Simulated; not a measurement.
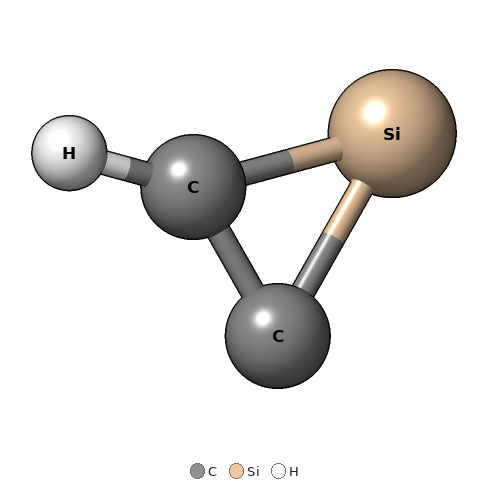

The species has charge −1 and is a spin singlet. The geometry was computed by an optimisation with PBE0-D4/def2-TZVPD. No frequency run is at hand to confirm it as a minimum. Level of theory: RHF-CCSD(T), frozen core/def2-TZVPPD.

What does the calculation give?

The species is C2HSi(-).
- T1 diagnostic: 0.018

Cost: the CCSD(T)/def2-TZVPPD run behind this (4 atoms in its input) took 7.5 s of wall time on 2 threads of Intel Xeon Platinum 8259CL. The host was shared with other jobs. The program was a development build.
